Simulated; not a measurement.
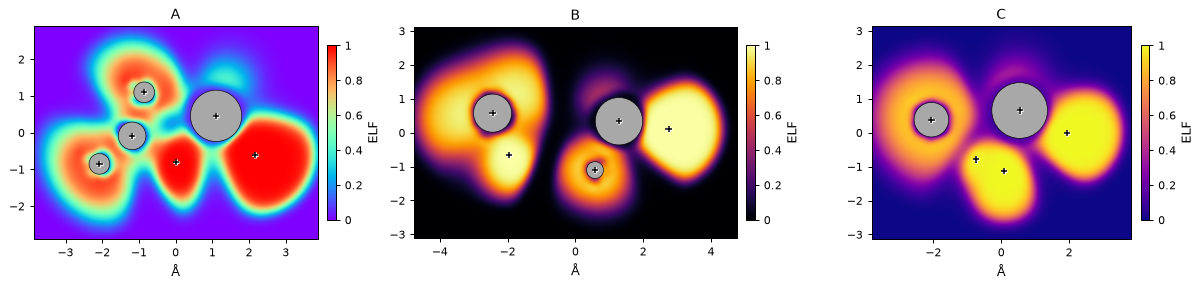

The electron localisation function of 3 systems, each on a plane through atoms (crosses mark nuclei in the plane; grey discs cover the cores).

Theory: RKS PBE0-D4/def2-TZVPP.

System 1: ClGeH₅, the plane of atoms H2, Ge1 and H4. A transition-state structure; geometry: PBE0-D4/def2-TZVP.

```xyz
7

Ge   -0.3780    0.4638   -0.1303
H     0.1116   -0.7254    1.1744
H    -1.2079   -0.1229   -1.2639
H    -1.3442    0.8771    1.0141
H     0.6049    1.6039   -0.3586
H     0.6785   -0.9972    0.5514
Cl    1.5352   -1.0994   -0.9870
```

System 2: FH₃Si···H₂S, the plane of atoms F2, Si1 and H5. The reactant side of a reaction path; geometry: PBE0-D4/def2-TZVP.

```xyz
8

Si   -0.5393    0.3828   -1.1848
F     1.0523    0.2686   -1.0086
H    -1.1256   -0.9736   -1.1114
H    -1.0734    1.2610   -0.1197
H    -0.7870    0.9831   -2.5184
H     1.4402   -0.9486    1.2344
S     0.4295   -1.1027    2.1035
H     0.6032    0.1295    2.6050
```

System 3: SiH₄···CO₂, the plane of atoms O6, C7 and O8. A transition-state structure; geometry: PBE0-D4/def2-TZVP.

```yaml
atoms:
  - { symbol: Si, position_ang: [-0.5671, -0.5091, -0.5243] }
  - { symbol: H, position_ang: [0.8045, 0.4294, -0.4480] }
  - { symbol: H, position_ang: [-0.2458, -0.6617, -1.9824] }
  - { symbol: H, position_ang: [-1.8617, 0.1998, -0.4847] }
  - { symbol: H, position_ang: [-0.4689, -1.8706, 0.0400] }
  - { symbol: O, position_ang: [-0.2002, 0.2184, 1.3688] }
  - { symbol: C, position_ang: [0.8019, 0.7618, 0.9029] }
  - { symbol: O, position_ang: [1.7373, 1.4320, 1.1279] }
```

Match each panel to its system.

Answer. Panel A is system 3, SiH₄···CO₂: the plane holds Si, H, O and C. C7···H2 (1.39 Å): the ELF climbs to about 1 towards the hydrogen, whose own shell it is. Panel B is system 2, FH₃Si···H₂S: the plane holds Si, F, H and S. Si1···S7 (3.74 Å): the ELF dips to about 0 between them: a non-bonded, intermolecular contact. Panel C is system 1, ClGeH₅: the plane holds Ge, H and Cl. Ge1···H6 (1.93 Å): the ELF climbs to about 1 towards the hydrogen.

Timing: 3 timed runs behind this (PBE0-D4/def2-TZVPP; inputs of 7 to 8 atoms) took 1.9 to 2.6 s of wall time each, on 2 threads of Arm Neoverse V1 or Arm Neoverse V2. Launch command: `dft run in.yaml --threads 2 --pin off --events-out ev --progress --plain --max-ram 4352MiB`. The hosts were shared, and the program was a development build.
